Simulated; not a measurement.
# Neighbours in YSb, shell by shell

YSb, cubic, space group F4̄3m (No. 216), a = 6.951 Å. Cell and atoms were relaxed with PBE.

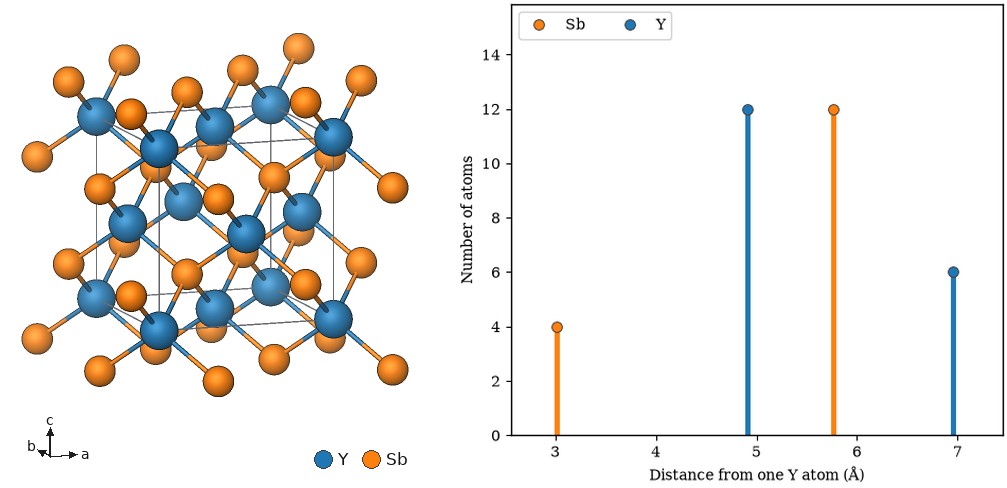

Counting outward from one Y, the atoms come in shells: 4 Sb at 3.01 Å, 12 Y at 4.91 Å, 12 Sb at 5.76 Å and 6 Y at 6.95 Å. These are the distances at which a pair distribution function of the crystal peaks. The nearest other Y atoms lie 4.91 Å away, 1.63 times as far as the first shell.

| distance (Å) | element | atoms |
| --- | --- | --- |
| 3.010 | Sb | 4 |
| 4.915 | Y | 12 |
| 5.763 | Sb | 12 |
| 6.951 | Y | 6 |

The structure was constructed for the calculation and doesn't come from an experiment.

The run (cell relaxation, PBE, YSb, 2 atoms, k-mesh 8×8×8, cutoff 420 eV) took 6.2 s on 2 threads of Arm Neoverse V2, shared host.
